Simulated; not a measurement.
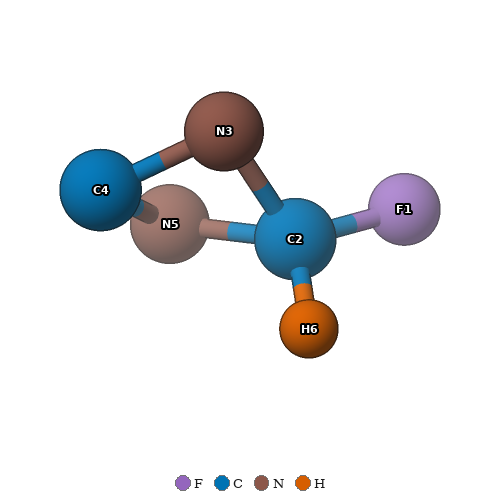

The system is C₂HFN₂ (SMILES FC1N=C=N1) with the probe Cu+; the picture shows it without the atoms that are moved over the map. The probe is moved over the plane through the molecule's long axis and the normal of its main plane. The first coordinate is: x of the probe's Cu atom; the second: z of the probe's Cu atom. Nothing is relaxed (molecule and probe rigid). The grid has 15 × 15 points. At 43 points there is no value (left out of the scan, as a rule where atoms come close). Points are written as (first, second). Energies: eV, counted from the lowest grid point. Energies and slopes of some neighbouring points disagree (a jump in structure or state, or too coarse a mesh). The restricted reference is unstable at some or all points, so the energies there are unreliable. These are results of RHF-MP2, frozen core/def2-SVP, not measurements.

Range: x of the probe's Cu atom from −4.9 to 4.9 Å; z of the probe's Cu atom from −4.9 to 4.9 Å.

What landscape does the calculation give?

The lowest grid point is at (−3.5 Å, 0.0 Å) [nearest 1 C at 2.01 Å]. The highest grid point, (2.1 Å, −1.4 Å) [nearest 1 H at 1.48 Å], lies 6.41 eV above the lowest.

```csv
"z of the probe's Cu atom ↓, x of the probe's Cu atom →",−4.9,−4.2,−3.5,−2.8,−2.1,−1.4,−0.7,0.0,0.7,1.4,2.1,2.8,3.5,4.2,4.9
4.9,2.24,2.23,2.22,2.21,2.20,2.20,2.20,2.21,2.23,2.24,2.27,2.29,2.31,2.33,2.34
4.2,2.21,2.18,2.16,2.14,2.12,2.11,2.12,2.13,2.16,2.19,2.22,2.25,2.28,2.31,2.34
3.5,2.16,2.12,2.06,2.01,1.96,1.92,1.91,1.93,1.99,2.05,2.11,2.18,2.24,2.29,2.32
2.8,2.09,1.99,1.85,1.72,1.62,1.54,1.48,1.52,1.63,1.74,1.85,1.99,2.14,2.25,2.31
2.1,1.98,1.77,1.46,1.20,1.13,1.19,1.30,1.37,1.42,1.58,1.63,1.70,1.94,2.17,2.29
1.4,1.83,1.44,0.87,0.63,–,–,–,–,5.48,–,–,2.93,1.79,2.05,2.26
0.7,1.69,1.09,0.27,–,–,–,–,–,–,–,–,–,2.14,1.98,2.24
0.0,1.61,0.91,0.00,–,–,–,–,–,–,–,–,–,2.49,1.98,2.26
−0.7,1.66,1.01,0.10,–,–,–,–,–,–,–,–,–,2.06,2.09,2.33
−1.4,1.81,1.34,0.64,0.48,–,–,–,–,–,–,6.41,2.62,2.10,2.29,2.42
−2.1,2.00,1.74,1.36,1.04,1.21,2.01,3.30,–,–,–,2.87,2.40,2.41,2.48,2.50
−2.8,2.15,2.05,1.92,1.82,1.89,2.19,2.59,3.24,–,3.08,2.69,2.62,2.60,2.58,2.55
−3.5,2.26,2.24,2.23,2.24,2.33,2.48,2.65,2.76,2.79,2.77,2.74,2.70,2.66,2.61,2.57
−4.2,2.33,2.34,2.36,2.41,2.49,2.59,2.68,2.74,2.75,2.75,2.73,2.70,2.66,2.61,2.57
−4.9,2.37,2.39,2.42,2.47,2.53,2.60,2.66,2.70,2.71,2.71,2.70,2.67,2.63,2.59,2.56
```

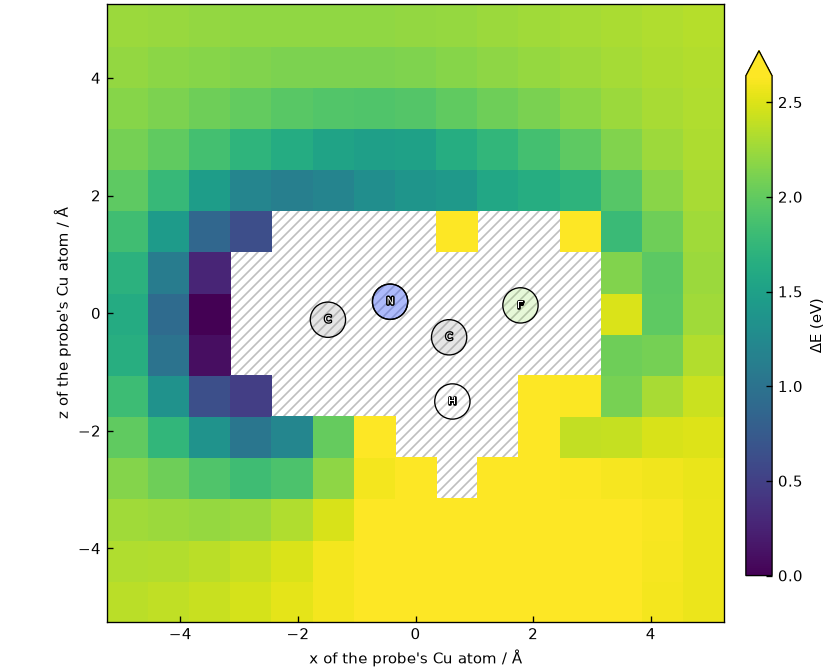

In the figure: one coloured cell a grid point, labelled circles for the molecule's atoms, projected on the plane, one colour for all values above the top of the scale, hatched blanks where no value was computed.

Time for the 182 points that were run: 40 min on 1 thread of Arm Neoverse N1 (shared host).
